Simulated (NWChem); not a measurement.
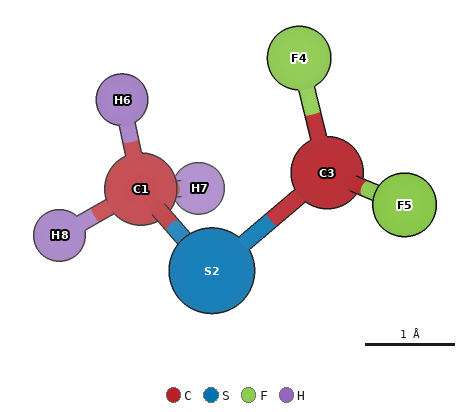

*The input geometry (ball-and-stick view, seen at a tilt; atoms are numbered from 1 in the order of the input).*

Bond lengths as drawn: C–F 1.34 to 1.35 Å, C–H 1.08 to 1.09 Å and C–S 1.74 to 1.82 Å.

# Energy and gradient calculation, with input and output: C2H3F2S

- system: C2H3F2S, multiplicity 2
- method: r2SCAN/6-311G**, UKS (NWChem 7.3.0)

The geometry comes from this level: GFN2-xTB.

The input
```python
from ase.io import read
from ase.calculators.nwchem import NWChem

molecule = read('mol.xyz')

calc = NWChem(
    label='mol',
    theory='dft',
    memory='2200 mb',
    basis='6-311G**',
    basispar='spherical bse',
    dft={'xc': 'r2scan', 'mult': '2', 'grid': 'fine', 'convergence': 'energy 1e-08', 'iterations': '100', 'mulliken': None},
)
molecule.calc = calc

forces = molecule.get_forces()
print(f"energy = {molecule.get_potential_energy():.6f} eV")
print("forces (eV/A):")
for s, f in zip(molecule.symbols, forces):
    print(f"{s:2s} {f[0]:10.5f} {f[1]:10.5f} {f[2]:10.5f}")
```

File mol.xyz
```
8

C     -0.860080    -0.616700     0.624590
S      0.663600     0.331220     0.919740
C      1.138860     0.519620    -0.741140
F      0.214870     0.989960    -1.600870
F      2.290610     1.162860    -0.947400
H     -1.499410    -0.071740    -0.062940
H     -0.601520    -1.590330     0.220580
H     -1.346920    -0.724880     1.587450
```

File mol.nwi
```
title "mol"

permanent_dir mol

scratch_dir mol

start mol

geometry units angstrom nocenter noautosym noautoz
  C  -8.6007999999999996e-01 -6.1670000000000003e-01 6.2458999999999998e-01
  S  6.6359999999999997e-01 3.3122000000000001e-01 9.1974000000000000e-01
  C  1.1388600000000000e+00 5.1961999999999997e-01 -7.4114000000000002e-01
  F  2.1487000000000001e-01 9.8995999999999995e-01 -1.6008700000000000e+00
  F  2.2906100000000000e+00 1.1628600000000000e+00 -9.4740000000000002e-01
  H  -1.4994099999999999e+00 -7.1739999999999998e-02 -6.2939999999999996e-02
  H  -6.0152000000000005e-01 -1.5903300000000000e+00 2.2058000000000000e-01
  H  -1.3469199999999999e+00 -7.2487999999999997e-01 1.5874500000000000e+00
end

memory 2200 mb

basis spherical bse noprint
   * library 6-311G**
end

dft
  xc r2scan
  mult 2
  grid fine
  convergence energy 1e-08
  iterations 100
  mulliken
end

task dft gradient
```

Launch command:
```bash
export ASE_NWCHEM_COMMAND="nwchem PREFIX.nwi > PREFIX.nwo"
python run.py
```

Output
```
energy = -18388.311317 eV
forces (eV/A):
C     0.23053    0.04191   -0.15648
S    -0.01887    0.27336    0.69497
C     0.19607   -0.35188   -0.95115
F    -0.15704    0.13113    0.03240
F    -0.00535    0.04947    0.31815
H    -0.12141    0.04854   -0.03456
H    -0.05600   -0.17993   -0.05965
H    -0.06793   -0.01260    0.15627
```

Summary

| quantity | value |
| --- | --- |
| outcome | converged |
| total energy | −675.757982 hartree |
| basis functions | 116 |
| largest force | 1.033 eV/Å |
| ⟨S²⟩ | 0.754 |
| dipole moment | 2.35 D |
| hardware | 1 thread of AMD EPYC (Zen 4), 16 GiB of memory available, shared host |
| wall time | 41 s |
| peak memory | 0.13 GiB |
